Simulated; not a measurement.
# Cr3C: one candidate structure, part 2 of 4

Where does Cr3C go from the start given, Ni3Sn (D0_19) type (P6_3/mmc, No. 194)?

DFT PBE, scalar-relativistic, plane waves, PAW. The steps go on from the part before.

## 3. Rough relaxation on the coarse mesh

The input, input.yaml:

```yaml
crystal:
  lattice:
    - [4.8062977939, 0.0, 0.0]
    - [-2.403148897, 4.1623759877, 0.0]
    - [0.0, 0.0, 3.8577955544]
  atoms:
    - { symbol: Cr, position: [0.833, 0.666, 0.25] }
    - { symbol: Cr, position: [0.167, 0.833, 0.75] }
    - { symbol: Cr, position: [0.334, 0.167, 0.25] }
    - { symbol: Cr, position: [0.167, 0.334, 0.75] }
    - { symbol: Cr, position: [0.833, 0.167, 0.25] }
    - { symbol: Cr, position: [0.666, 0.833, 0.75] }
    - { symbol: C, position: [0.3333333333, 0.6666666667, 0.25] }
    - { symbol: C, position: [0.6666666667, 0.3333333333, 0.75] }
basis:
  ecutwfc: 420
kpoints:
  mp_grid: { grid: [6, 6, 4] }
hamiltonian:
  xc: pbe
scf:
  occupations: { method: gaussian, width: 0.1 }
  lower_state_search: "off"
output:
  forces: true
  stress: true
  eigenvalues: true
relax:
  adjacent_minimum: "off"
  f_tol: 0.04
  max_steps: 70
  cell: { stress_tol: 0.4 }
```

Launch:

```console
$ dft run input.yaml --threads 1 --pin off --max-ram 2560MiB --backend cpu --events-out ev --progress --plain --runs-dir out
```

Log:

```text
Warning: RAYON_NUM_THREADS=1 ignored (pool sized by the plan → 1); use --threads N
Engine: dft, x86_64-unknown-linux-gnu
Pseudopotentials: kind: paw
Pseudopotential: Cr, paw, valence charge 14, recommended cutoff 420 eV (normal), Cr.paw
Pseudopotential: C, paw, valence charge 4, recommended cutoff 420 eV (normal), C.paw
Functional definition: PBE
  parameter kappa = 0.804
  parameter beta = 0.06672455060314922
  exchange = pbe_x(kappa = kappa, mu = beta*pi^2/3)
  correlation = pbe_c(beta = beta)
Crystal: 8 atoms, lattice volume = 77.178 Å³
Basis set: ecut = 420 eV, 1501 PW (Γ), exchange–correlation on 72×72×54 points (8 copies of the dense FFT grid, shifted against one another)
Bands: 56, of which v1, the nominal top of the filled ones, is band 46 counted from 1 (45 counted from 0)
Symmetry: 24 space group operations
Space group: P63/mmc (ITA 194), of the structure as read, at distance tolerance 4.3e-5 Å
k-points: 21 of 144
Non-local potential: Cr, projectors of the file, l = 0: 3, l = 1: 2, l = 2: 3, l = 3: 1
Non-local potential: C, projectors of the file, l = 0: 2, l = 1: 2, l = 2: 1
PAW form: soft (Blöchl's): semilocal exchange-correlation on the pseudo side does not see the compensation charge
PAW one-centre angular grid: Cr, 590 points (default); XC on 64 Gauss nodes
PAW one-centre angular grid: C, 110 points (default); XC on 64 Gauss nodes
Initial density: superposition of atomic densities (neutral atoms: chi_scale 0, normalization atom), corrected by the library's trained network
Initial wavefunctions: pseudopotential atomic-orbital guess
Functional: x = pbe(κ = 0.804, μ = 0.2195149727645171), c = pbe(β = 0.06672455060314922)
SCF iter   1: F=—  HF=-20763.783686 eV  |F-HF|=—  |Δ(HF+E_count)|=         —  Δρ=7.82e-3  dr2=4.43e-2  ethr=1.77e-3  ⟨swp⟩=4.9  Hψ=3822  notcnv=0
preconditioner: auto → Kerker (q_TF=auto, 2.809 Å⁻¹)  [metal: Δε(μ)=0.058 eV  Ē_g=4.899 eV  σ=0.100 eV  W_gap=0.32  n_scr=26 (ndim 8)  ℏωp=28.0 eV  f_vac=0.000  D(μ)=4.97/eV (n_scr^D=46)]
SCF iter   2: F=—  HF=-20763.777967 eV  |F-HF|=—  |Δ(HF+E_count)|=   5.72e-3  Δρ=4.04e-3  dr2=1.61e-2  ethr=4.81e-5  ⟨swp⟩=1.7  Hψ=1417  notcnv=0
SCF iter   3: F=—  HF=-20763.775851 eV  |F-HF|=—  |Δ(HF+E_count)|=   2.12e-3  Δρ=1.03e-3  dr2=1.34e-3  ethr=1.75e-5  ⟨swp⟩=2.0  Hψ=1518  notcnv=0
SCF iter   4: F=—  HF=-20763.775542 eV  |F-HF|=—  |Δ(HF+E_count)|=   3.10e-4  Δρ=3.22e-4  dr2=9.37e-5  ethr=1.46e-6  ⟨swp⟩=2.0  Hψ=1541  notcnv=0
SCF iter   5: F=—  HF=-20763.775515 eV  |F-HF|=—  |Δ(HF+E_count)|=   2.64e-5  Δρ=1.32e-4  dr2=7.39e-6  ethr=1.02e-7  ⟨swp⟩=2.2  Hψ=1718  notcnv=0
SCF iter   6: F=—  HF=-20763.775516 eV  |F-HF|=—  |Δ(HF+E_count)|=   4.92e-7  Δρ=2.16e-5  dr2=2.67e-7  ethr=8.03e-9  ⟨swp⟩=2.0  Hψ=1487  notcnv=0
SCF iter   7: F=-20763.775516 eV  HF=-20763.775516 eV  |F-HF|=1.01e-8  |Δ(HF+E_count)|=   6.64e-9  Δρ=5.58e-6  dr2=1.72e-8  ethr=1.09e-10  ⟨swp⟩=7.7  Hψ=4085  notcnv=0
SCF 1 converged in 7 iterations: F = -20763.775516 eV  dr2 = 1.72e-8
relax step   1: F+E_penalty+E_count = -20763.77551570 eV  Δ(F+E_penalty+E_count) = +0.000e0 eV  max|allowed force component| = 5.094e-1 eV/Å  Δτ_max = 0.0000 Å  P = +2.042 GPa  Ω = 77.178 Å³  (7 SCF iters, dr2 threshold 1.00e-7 eV, accepted)
Crystal: 8 atoms, lattice volume = 77.403 Å³
Basis set: ecut = 420 eV, 1519 PW (Γ), exchange–correlation on 72×72×54 points (8 copies of the dense FFT grid, shifted against one another)
Initial density: handed on by an earlier stage of this run
Initial wavefunctions: those handed on with the density
iter 1 solved again at ethr=1.73e-5 eV; its pass at ethr=3.10e-3 eV (dr2=1.60e-2 eV) is discarded
SCF iter   1: F=—  HF=-20763.913669 eV  |F-HF|=—  |Δ(HF+E_count)|=         —  Δρ=4.94e-3  dr2=1.61e-2  ethr=1.73e-5  ⟨swp⟩=1.0  Hψ=6043  notcnv=0
preconditioner: auto → Kerker (q_TF=auto, 2.808 Å⁻¹)  [metal: Δε(μ)=0.026 eV  Ē_g=4.886 eV  σ=0.100 eV  W_gap=0.15  n_scr=26 (ndim 8)  ℏωp=28.0 eV  f_vac=0.000  D(μ)=5.50/eV (n_scr^D=70)]
SCF iter   2: F=—  HF=-20763.911366 eV  |F-HF|=—  |Δ(HF+E_count)|=   2.30e-3  Δρ=2.84e-3  dr2=6.52e-3  ethr=1.73e-5  ⟨swp⟩=1.0  Hψ=1177  notcnv=0
SCF iter   3: F=—  HF=-20763.909874 eV  |F-HF|=—  |Δ(HF+E_count)|=   1.49e-3  Δρ=3.84e-4  dr2=1.53e-4  ethr=7.09e-6  ⟨swp⟩=2.0  Hψ=1577  notcnv=0
SCF iter   4: F=—  HF=-20763.909834 eV  |F-HF|=—  |Δ(HF+E_count)|=   4.04e-5  Δρ=1.62e-4  dr2=1.67e-5  ethr=1.66e-7  ⟨swp⟩=2.0  Hψ=1603  notcnv=0
SCF iter   5: F=—  HF=-20763.909832 eV  |F-HF|=—  |Δ(HF+E_count)|=   2.00e-6  Δρ=5.91e-5  dr2=1.51e-6  ethr=1.82e-8  ⟨swp⟩=3.0  Hψ=2338  notcnv=0
SCF iter   6: F=-20763.909831 eV  HF=-20763.909831 eV  |F-HF|=3.55e-8  |Δ(HF+E_count)|=   1.79e-7  Δρ=1.26e-5  dr2=9.80e-8  ethr=8.70e-10  ⟨swp⟩=5.9  Hψ=4320  notcnv=0
SCF 2 converged in 6 iterations: F = -20763.909831 eV  dr2 = 9.80e-8
relax step   2: F+E_penalty+E_count = -20763.90983136 eV  Δ(F+E_penalty+E_count) = -1.343e-1 eV  max|allowed force component| = 3.026e-1 eV/Å  Δτ_max = 0.0056 Å  P = +0.454 GPa  Ω = 77.403 Å³  energy of the carried Pulay correction = -2.831e-4 eV  (6 SCF iters, dr2 threshold 8.00e-7 eV, accepted)
Crystal: 8 atoms, lattice volume = 76.863 Å³
Basis set: ecut = 420 eV, 1507 PW (Γ), exchange–correlation on 72×72×54 points (8 copies of the dense FFT grid, shifted against one another)
iter 1 solved again at ethr=4.10e-5 eV; its pass at ethr=3.10e-3 eV (dr2=3.77e-2 eV) is discarded
SCF iter   1: F=—  HF=-20764.000768 eV  |F-HF|=—  |Δ(HF+E_count)|=         —  Δρ=7.61e-3  dr2=3.85e-2  ethr=4.10e-5  ⟨swp⟩=1.3  Hψ=5418  notcnv=0
preconditioner: auto → Kerker (q_TF=auto, 2.811 Å⁻¹)  [metal: Δε(μ)=0.011 eV  Ē_g=4.944 eV  σ=0.100 eV  W_gap=0.06  n_scr=26 (ndim 8)  ℏωp=28.1 eV  f_vac=0.000  D(μ)=5.82/eV (n_scr^D=70)]
SCF iter   2: F=—  HF=-20763.995345 eV  |F-HF|=—  |Δ(HF+E_count)|=   5.42e-3  Δρ=4.41e-3  dr2=1.53e-2  ethr=4.10e-5  ⟨swp⟩=1.0  Hψ=1176  notcnv=0
SCF iter   3: F=—  HF=-20763.991690 eV  |F-HF|=—  |Δ(HF+E_count)|=   3.66e-3  Δρ=5.17e-4  dr2=2.61e-4  ethr=1.66e-5  ⟨swp⟩=2.0  Hψ=1586  notcnv=0
SCF iter   4: F=—  HF=-20763.991632 eV  |F-HF|=—  |Δ(HF+E_count)|=   5.78e-5  Δρ=1.79e-4  dr2=1.41e-5  ethr=2.84e-7  ⟨swp⟩=2.0  Hψ=1599  notcnv=0
SCF iter   5: F=—  HF=-20763.991631 eV  |F-HF|=—  |Δ(HF+E_count)|=   5.98e-7  Δρ=8.82e-5  dr2=5.01e-6  ethr=1.53e-8  ⟨swp⟩=2.0  Hψ=2013  notcnv=0
SCF iter   6: F=-20763.991630 eV  HF=-20763.991630 eV  |F-HF|=2.61e-8  |Δ(HF+E_count)|=   1.26e-6  Δρ=1.55e-5  dr2=1.44e-7  ethr=8.70e-10  ⟨swp⟩=3.5  Hψ=4423  notcnv=0
SCF 3 converged in 6 iterations: F = -20763.991630 eV  dr2 = 1.44e-7
relax step   3: F+E_penalty+E_count = -20763.99163009 eV  Δ(F+E_penalty+E_count) = -8.180e-2 eV  max|allowed force component| = 8.885e-2 eV/Å  Δτ_max = 0.0088 Å  P = +2.045 GPa  Ω = 76.863 Å³  energy of the carried Pulay correction = +3.959e-4 eV  (6 SCF iters, dr2 threshold 8.00e-7 eV, accepted)
[... 13 lines left out ...]
relax step   4: F+E_penalty+E_count = -20763.99471851 eV  Δ(F+E_penalty+E_count) = -3.088e-3 eV  max|allowed force component| = 1.799e-2 eV/Å  Δτ_max = 0.0035 Å  P = -1.158 GPa  Ω = 77.720 Å³  energy of the carried Pulay correction = -6.791e-4 eV  (6 SCF iters, dr2 threshold 8.00e-7 eV, accepted)
[... 11 lines left out ...]
relax step   5: F+E_penalty+E_count = -20763.99629385 eV  Δ(F+E_penalty+E_count) = -1.575e-3 eV  max|allowed force component| = 4.594e-3 eV/Å  Δτ_max = 0.0003 Å  P = +0.016 GPa  Ω = 77.399 Å³  energy of the carried Pulay correction = -2.774e-4 eV  (6 SCF iters, dr2 threshold 8.00e-7 eV, accepted)
Basis set: ecut = 420 eV, 1507 PW (Γ), exchange–correlation on 64×64×60 points (8 copies of the dense FFT grid, shifted against one another)
Initial wavefunctions: pseudopotential atomic-orbital guess (no wavefunctions were taken with the density)
iter 1 solved again at ethr=1.21e-7 eV; its pass at ethr=3.10e-3 eV (dr2=1.11e-4 eV) is discarded
SCF iter   1: F=—  HF=-20763.998210 eV  |F-HF|=—  |Δ(HF+E_count)|=         —  Δρ=4.94e-4  dr2=5.84e-6  ethr=1.21e-7  ⟨swp⟩=3.1  Hψ=6690  notcnv=0
preconditioner: auto → Kerker (q_TF=auto, 2.808 Å⁻¹)  [metal: Δε(μ)=0.001 eV  Ē_g=4.911 eV  σ=0.100 eV  W_gap=0.01  n_scr=26 (ndim 8)  ℏωp=28.0 eV  f_vac=0.000  D(μ)=5.85/eV (n_scr^D=70)]
SCF iter   2: F=—  HF=-20763.998474 eV  |F-HF|=—  |Δ(HF+E_count)|=   2.64e-4  Δρ=2.56e-4  dr2=2.19e-6  ethr=6.34e-9  ⟨swp⟩=2.3  Hψ=1584  notcnv=0
SCF iter   3: F=—  HF=-20763.998550 eV  |F-HF|=—  |Δ(HF+E_count)|=   7.60e-5  Δρ=2.44e-5  dr2=1.81e-7  ethr=2.38e-9  ⟨swp⟩=2.0  Hψ=1633  notcnv=0
SCF iter   4: F=—  HF=-20763.998550 eV  |F-HF|=—  |Δ(HF+E_count)|=   2.65e-7  Δρ=4.18e-6  dr2=5.78e-9  ethr=1.97e-10  ⟨swp⟩=2.0  Hψ=1977  notcnv=0
iter 5 did not close the SCF: its close was put off for the readings that it lacked (scf_convergence_deferred on its scf_iter line)
SCF iter   5: F=-20763.998550 eV  HF=-20763.998550 eV  |F-HF|=1.38e-10  |Δ(HF+E_count)|=   6.36e-9  Δρ=9.43e-7  dr2=3.17e-10  ethr=6.29e-12  ⟨swp⟩=2.0  Hψ=2140  notcnv=0
SCF iter   6: F=-20763.998550 eV  HF=-20763.998550 eV  |F-HF|=3.64e-12  |Δ(HF+E_count)|=  2.51e-10  Δρ=1.29e-7  dr2=5.74e-12  ethr=1.00e-12  ⟨swp⟩=2.1  Hψ=2900  notcnv=0
SCF 6 converged in 6 iterations: F = -20763.998550 eV  dr2 = 5.74e-12
relax step   6: F+E_penalty+E_count = -20763.99855030 eV  Δ(F+E_penalty+E_count) = -2.256e-3 eV  max|allowed force component| = 5.365e-3 eV/Å  Δτ_max = 0.0000 Å  P = +0.086 GPa  Ω = 77.399 Å³  stress off target by 2.37e-1 GPa  SCF on the basis re-selected at this cell (its energy is not comparable with the rows above)  (6 SCF iters)
basis re-selected at this cell: Δ(F+E_penalty+E_count) = -2.256e-3 eV, ΔP = +0.070 GPa vs the last step (what re-selecting the basis moved, of the pressure what is left beyond the Pulay correction that the steps carried, after the strain that the cell walked since its last selection, with what the two solves' SCF thresholds leave and, on support functions, any second-order correction that the steps lacked; it is no measure of the basis error at this ecutwfc). The dense FFT grid was sized anew with the basis: this SCF ran on 32×32×30 points, the steps before it on 36×36×27, so part of this shift can come from that change (see relax.cell in the input reference). This SCF's stress stands 2.37e-1 GPa from its target on what of the cell is left free (relax.cell.stress_tol is 4.00e-1 GPa) and its largest allowed force component is 5.37e-3 eV/Å (relax.f_tol is 4.00e-2 eV/Å): within both
SCF converged after 6 iterations
Free energy (F): -20763.998550 eV
Harris-Foulkes:  -20763.998550 eV  (|F-HF|=3.64e-12)
Internal energy: -20763.969286 eV  (E = F + TS)
E sigma→0 (E₀):  -20763.983918 eV
Entropy (-TS):   -0.029264 eV (-3.658 meV/atom)
Fermi energy:    19.897017 eV
--- Per-component energies (eV) ---
  E_band       = -746.755243
  E_kinetic    = 2249.386475
  E_local      = -7492.554582  (includes V_loc(G=0)·N_el)
  E_nonlocal   = 535.559985
  E_hartree    = 3310.432748
  E_xc         = -937.758952
  E_vxc        = -1193.489298  (∫ρ·V_xc dr)
  E_paw        = -7377.680803  (= ΣΔE_a)
  E_vpaw       = -1466.525492  (= ΣTr[D̂ρ^β])
  E_aug_tail   = 0.002309  (compensation charges beyond the density's cutoff)
  E_ewald      = -11051.356467
  E_smearing   = -0.029264  (= −TS)
  E_closure    = 0.000000  (closes the sum)
  Σ components = -20763.998550   (vs F -20763.998550, Δ=0.00e0)
--- Forces (eV/Å), atoms counted from 1 ---
  atom   1  Cr    -0.00000000     0.00536529    -0.00000000
  atom   2  Cr    -0.00464648     0.00268264     0.00000000
  atom   3  Cr    -0.00464648    -0.00268264     0.00000000
  atom   4  Cr     0.00000000    -0.00536529     0.00000000
  atom   5  Cr     0.00464648    -0.00268264    -0.00000000
  atom   6  Cr     0.00464648     0.00268264    -0.00000000
  atom   7  C     -0.00000000     0.00000000    -0.00000000
  atom   8  C      0.00000000    -0.00000000     0.00000000
  max |Σ_I F_I| component: 9.54e-18 eV/Å
--- Stress (GPa, compression-positive) ---
        0.009997      -0.000000      -0.000000
       -0.000000       0.009997       0.000000
       -0.000000       0.000000       0.236729
  P = ⅓ Tr σ = 0.0856 GPa (0.856 kbar)
--- Band table (eV; the first three rows and the last of 21) ---
  k-point 0: bands = ["-52.0334", "-51.8305", "-51.7482", "-51.7482", "-51.6528", "-51.6528", "-24.0223", "-23.8046", "-23.7295", "-23.6132", "-23.6132", "-23.5274", "-23.5274", "-23.3092", "-23.3092", "-23.0697", "-22.8883", "-22.8883", "-22.8177", "-22.8061", "-22.6429", "-22.6429", "-22.6402", "-22.6402", "6.7831", "8.5093", "13.9883", "14.8328", "15.3073", "15.3073", "15.5504", "15.5504", "15.8127", "16.0378", "16.3333", "16.3333", "16.9433", "16.9433", "17.2944", "18.1849", "18.2711", "18.2711", "18.8385", "18.8385", "19.0690", "20.7203", "20.7203", "20.8893", "20.8893", "20.9299", "21.0991", "21.4499", "21.4499", "21.5565", "21.5565", "21.5821"]
  k-point 1: bands = ["-52.0040", "-51.8606", "-51.7342", "-51.7342", "-51.6668", "-51.6668", "-24.0048", "-23.8894", "-23.6863", "-23.6863", "-23.5976", "-23.5976", "-23.5465", "-23.1578", "-23.1578", "-23.0318", "-22.9407", "-22.8901", "-22.8901", "-22.8454", "-22.6430", "-22.6430", "-22.6429", "-22.6429", "7.1446", "8.3363", "13.9356", "14.4475", "15.3357", "15.3490", "15.3490", "15.9850", "15.9850", "16.4740", "16.4740", "16.5657", "16.5723", "16.5723", "17.1501", "18.1016", "18.1016", "18.8056", "18.8056", "19.0906", "19.4950", "20.0217", "20.6711", "20.6711", "20.7109", "20.7109", "20.9643", "21.2018", "21.2018", "21.3167", "21.3167", "21.9566"]
  k-point 2: bands = ["-51.9326", "-51.9326", "-51.7005", "-51.7005", "-51.7005", "-51.7005", "-23.9585", "-23.9585", "-23.6955", "-23.6955", "-23.6955", "-23.6955", "-23.2359", "-23.2359", "-22.9659", "-22.9659", "-22.9659", "-22.9659", "-22.9392", "-22.9392", "-22.6456", "-22.6456", "-22.6456", "-22.6456", "7.8577", "7.8577", "13.6623", "13.6623", "15.6856", "15.6856", "15.6856", "15.6856", "16.8795", "16.8795", "16.8795", "16.8795", "16.9338", "16.9338", "17.1465", "17.1465", "17.9871", "17.9871", "17.9871", "17.9871", "20.5011", "20.5011", "20.5011", "20.5011", "20.6233", "20.6233", "20.6326", "20.6326", "21.5204", "21.5204", "21.5204", "21.5204"]
  k-point 20: bands = ["-51.8360", "-51.8360", "-51.7989", "-51.7989", "-51.7007", "-51.7007", "-23.6258", "-23.6258", "-23.5711", "-23.5711", "-23.4986", "-23.4986", "-23.2528", "-23.2528", "-23.2123", "-23.2123", "-23.0475", "-23.0475", "-22.9688", "-22.9688", "-22.8648", "-22.8648", "-22.7512", "-22.7512", "8.5029", "8.5029", "13.3298", "13.3298", "14.4715", "14.4715", "15.5419", "15.5419", "16.0728", "16.0728", "17.4262", "17.4262", "17.5189", "17.5189", "17.8209", "17.8209", "18.5404", "18.5404", "19.2785", "19.2785", "19.5625", "19.5625", "19.8765", "19.8765", "20.3062", "20.3062", "21.1751", "21.1751", "21.2480", "21.2480", "21.4967", "21.4967"]
--- Relaxed structure (5 steps of the walk, 5 accepted, 1 SCFs on fresh bases) ---
  F+E_penalty+E_count = -20763.99855030 eV   max|allowed force component| = 5.365e-3 eV/Å   (the final SCF, on the basis selected at the relaxed cell)
  cell:  # Å, volume = 77.3986 Å³
    - [4.702235335639486, 2.8242653990237603e-11, 2.3204623585133138e-18]
    - [-2.351117667844202, 4.072255255222521, -1.1602311792687261e-18]
    - [1.8625290722008333e-18, 6.689482917238109e-34, 4.041978756031]
  atoms:
    - { symbol: Cr, position: [0.8308837591760103, 0.6617675183520207, 0.24999999999999994] }
    - { symbol: Cr, position: [0.16911624082398966, 0.8308837591760102, 0.7499999999999999] }
    - { symbol: Cr, position: [0.33823248164797914, 0.16911624082398954, 0.24999999999999994] }
    - { symbol: Cr, position: [0.1691162408239896, 0.33823248164797914, 0.7499999999999999] }
    - { symbol: Cr, position: [0.8308837591760103, 0.16911624082398954, 0.24999999999999994] }
    - { symbol: Cr, position: [0.6617675183520207, 0.83088375917601, 0.7499999999999999] }
    - { symbol: C, position: [0.33333333333333326, 0.6666666666666665, 0.24999999999999994] }
    - { symbol: C, position: [0.6666666666666667, 0.3333333333333332, 0.7499999999999999] }
```

Wall time 19 s (1 thread of Intel Xeon 6975P-C (Granite Rapids), shared host); peak memory 0.45 GiB.

Step by step:

| step | energy from step 1 (eV/cell) | largest force component (eV/Å) | pressure (GPa) | volume (Å³) |
| --- | --- | --- | --- | --- |
| 1 | 0.0000 | 0.5094 | 2.04 | 77.18 |
| 2 | -0.1343 | 0.3026 | 0.45 | 77.40 |
| 3 | -0.2161 | 0.0888 | 2.05 | 76.86 |
| 4 | -0.2192 | 0.0180 | -1.16 | 77.72 |
| 5 | -0.2208 | 0.0046 | 0.02 | 77.40 |
| 6 | -0.2230 | 0.0054 | 0.09 | 77.40 |

Step 1 is the start. Step 6 repeats the geometry before it on a plane-wave basis chosen anew for that cell, so its energy need not be comparable with the rows above.

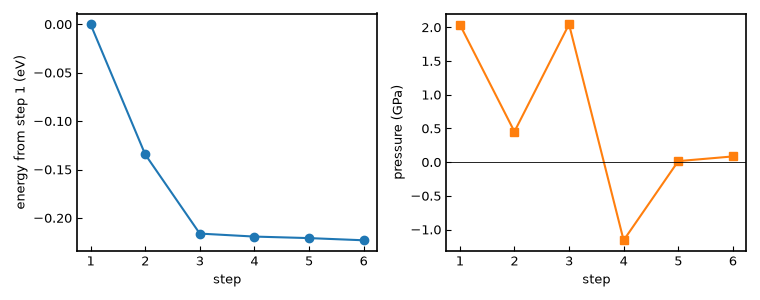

Energy and pressure along the relaxation.

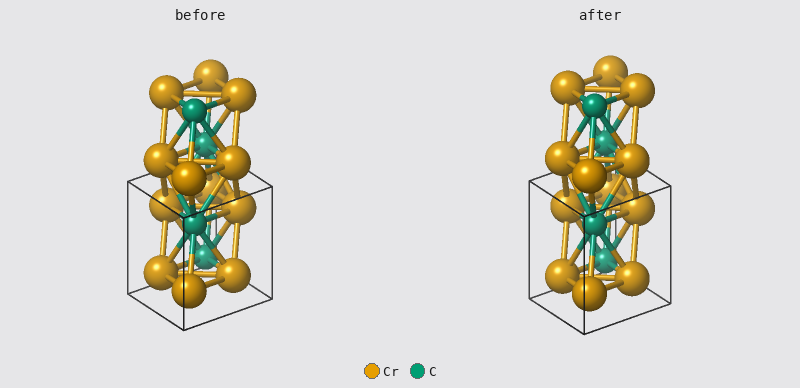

Before and after, at one scale.

|  | before | after | change |
| --- | --- | --- | --- |
| a (Å) | 4.806 | 4.702 | -2.2 % |
| b (Å) | 4.806 | 4.702 | -2.2 % |
| c (Å) | 3.858 | 4.042 | +4.8 % |
| volume (Å³/atom) | 9.65 | 9.67 | +0.3 % |
| shortest distance (Å) | 2.374 | 2.317 | -2.4 % |
| space group (0.01 Å) | P6_3/mmc | P6_3/mmc | same |

Forces and stress were held to the start's 24 operations: a distortion of lower symmetry was not tested.

(Part 2 of 4 ends here.)
